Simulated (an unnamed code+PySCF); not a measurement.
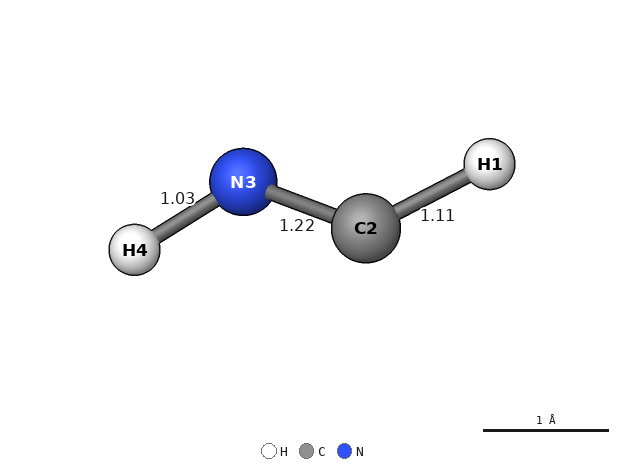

The species is neutral and a spin doublet. Geometry: a fixed input geometry, not necessarily a minimum. Basis: cc-pVTZ. Computed at fixed atoms with the unnamed code. R, U and RO name restricted, unrestricted and restricted open-shell orbitals; core potentials come with def2 and Stuttgart sets past Kr, some runs use density fitting (about 1 meV), and each entry rests on the lowest determinant that the runs found.

```xyz
4
charge 0, multiplicity 2
H    -0.0033    0.1075   -1.5098
C    -0.0036   -0.3155   -0.4795
N    -0.0090    0.3498    0.5475
H    -0.0021   -0.1400    1.4525
```

Give total energies (hartree), correlation energies and ⟨S²⟩ of the determinant for RO-MP2 (2 frozen); U-MP2 (2 frozen).

| method | energy (Eh) | correlation (mEh) | ⟨S²⟩ |
| --- | --- | --- | --- |
| U-MP2 (2 frozen) | -93.7722 | -336.0 | 0.81 |
| RO-MP2 (2 frozen) | -93.7772 | -346.3 | 0.75 |
